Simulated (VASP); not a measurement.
# Band structure of 1T-TiTe₂ monolayer, by element

1T-TiTe₂ monolayer; a = 3.671 Å in the plane. A PBE calculation by VASP (a plane-wave cutoff of 350 eV and 9 × 9 × 1 k-points). The size of the dots shows how much of each state lies on each element, as shares of the weight projected on atoms.

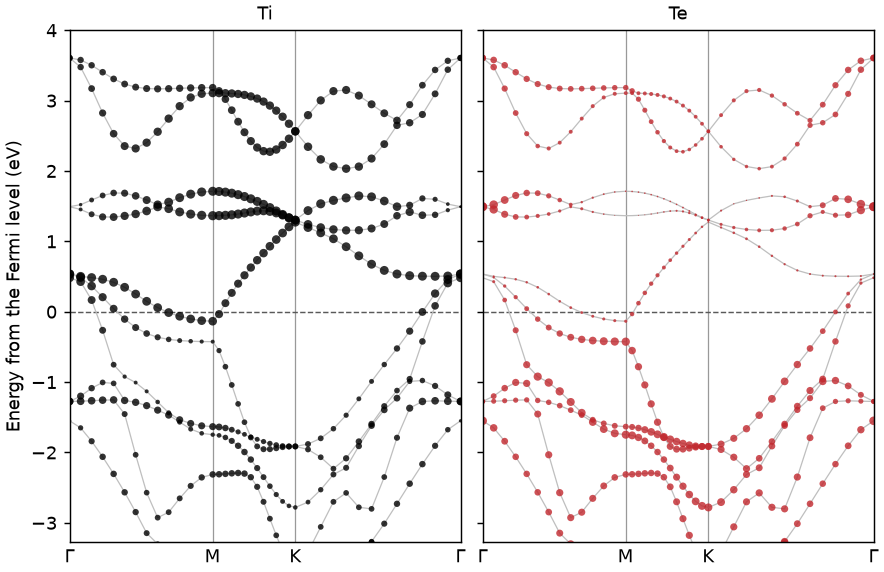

Within 0.3 eV of the Fermi level the states on these lines have 78 % of their weight on Ti and 22 % on Te. Spin–orbit coupling is left out.

Cost of the run (VASP, SCF and bands, PBE+D3(BJ), TiTe2, 3 atoms, k-mesh 9×9×1, cutoff 350 eV): 10 s of wall time on 4 MPI ranks of AMD EPYC 9R45 (Zen 5), shared host.
